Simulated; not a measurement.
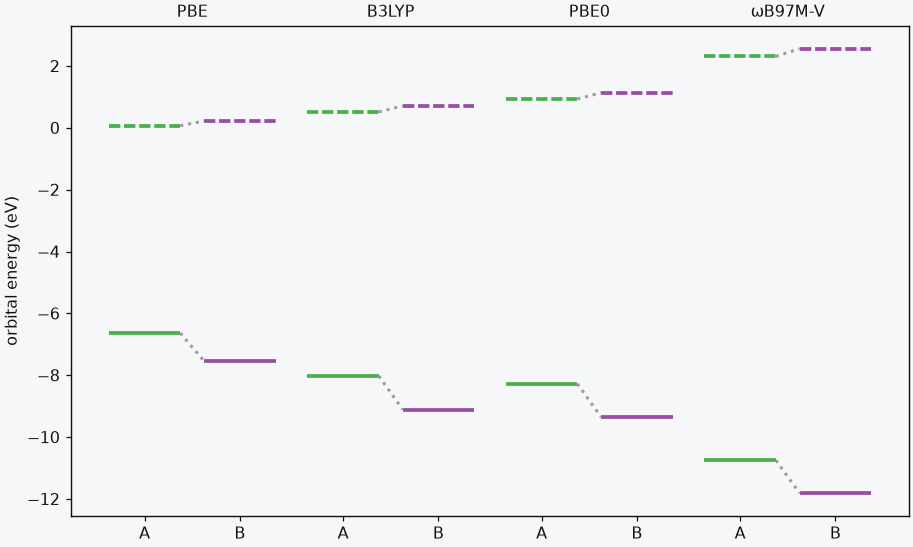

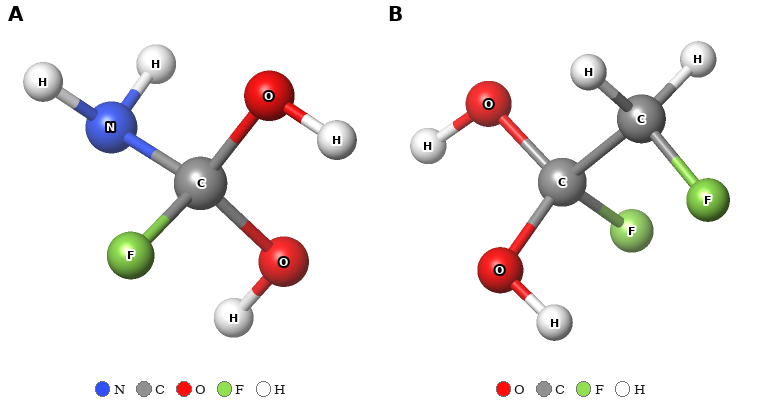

One change: A, CH₄FNO₂ (SMILES NC(O)(O)F), becomes B, C₂H₄F₂O₂ (SMILES OC(O)(F)CF). NH₂ on C is replaced by CH₂F (bound through C). HOMO (solid) and LUMO (dashed) computed in def2-TZVPP at PBE0-D4/def2-TZVP geometries, both minima by their frequencies, gas phase. Empty levels above zero depend strongly on the basis.

Q: What does the change do to HOMO and LUMO?

A: PBE: the HOMO falls by 0.90 eV, the LUMO rises by 0.15 eV, and the separation goes from 6.71 to 7.77 eV. B3LYP: the HOMO falls by 1.09 eV, the LUMO rises by 0.19 eV, and the separation goes from 8.54 to 9.82 eV. PBE0: the HOMO falls by 1.07 eV, the LUMO rises by 0.20 eV, and the separation goes from 9.21 to 10.49 eV. ωB97M-V: the HOMO falls by 1.07 eV, the LUMO rises by 0.25 eV, and the separation goes from 13.06 to 14.38 eV.

Q: Do the functionals agree on the effect?

A: They agree on the direction for both levels; the HOMO shift lies between −1.09 and −0.90 eV and the LUMO shift between 0.15 and 0.25 eV, while the separations themselves differ by up to 6.6 eV between functionals.

Note: one conformer of each flexible molecule.
